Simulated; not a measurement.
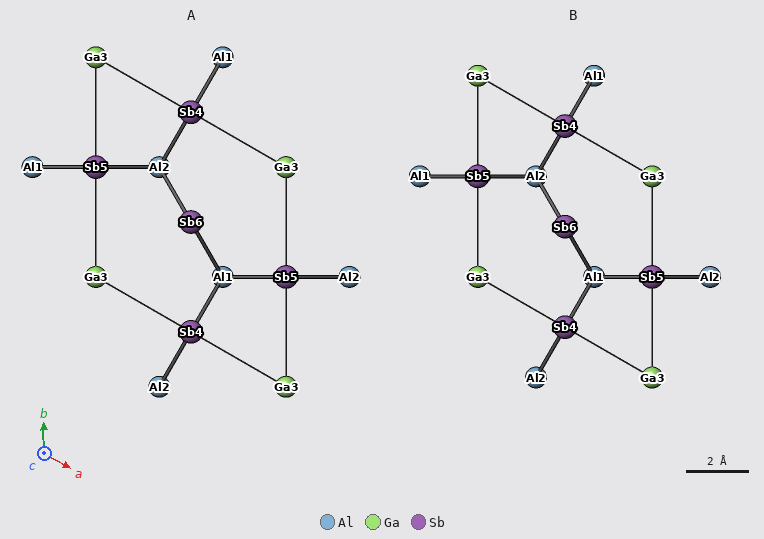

Two geometries of crystalline Al$_{2}$GaSb$_{3}$ (a generated structure, set up in P6/mmm) (coarse preliminary run), drawn at one scale. One is the start of a relaxation, the other its converged end. A ball-and-stick model of the cell of the calculation, seen along the c axis.

Theory: DFT PBE, scalar-relativistic, plane waves, PAW. Set-up: plane-wave cutoff 420 eV; k-point mesh 3 × 3 × 4; occupations gaussian; smearing width 0.1 eV; no spin polarisation; cell and atoms relaxed; force threshold 0.04 eV/Å; at most 70 steps.

**Which geometry has the lower energy?**

Structure A is the relaxed one. The atoms keep their places relative to the cell (all moves are under 0.005 Å). The drawn cell changes as follows: a = b 6.504 → 7.099 Å (+9.2 %), c 3.768 → 3.899 Å (+3.5 %); the volume changes by +23.3 %. Among the contacts that change: Al1–Sb4 2.660 → 2.829 Å. Among the angles between lasting bonds that change: Al1–Sb4–Al2 89.8° → 92.9°, Sb4–Al1–Sb4 90.2° → 87.1°, Al1–Sb4–Al1 90.2° → 87.1°. The space group stays P6/mmm (No. 191). The energy falls by 209 meV per atom in 3 accepted moves (4 points after the start). All forces vanish by symmetry, so only the cell relaxes. The pressure goes from 13.63 to 0.12 GPa. The SCF was repeated once at an unchanged geometry on a basis and grid sized afresh for the cell, which shifted the energy by 2.4 meV per atom at most. Cost: 16 s on 1 thread of Arm Neoverse V2, with other jobs on the host, peak memory 0.42 GiB.

Limits of the set-up: the k-point mesh may be coarse for a cell with partly filled bands.
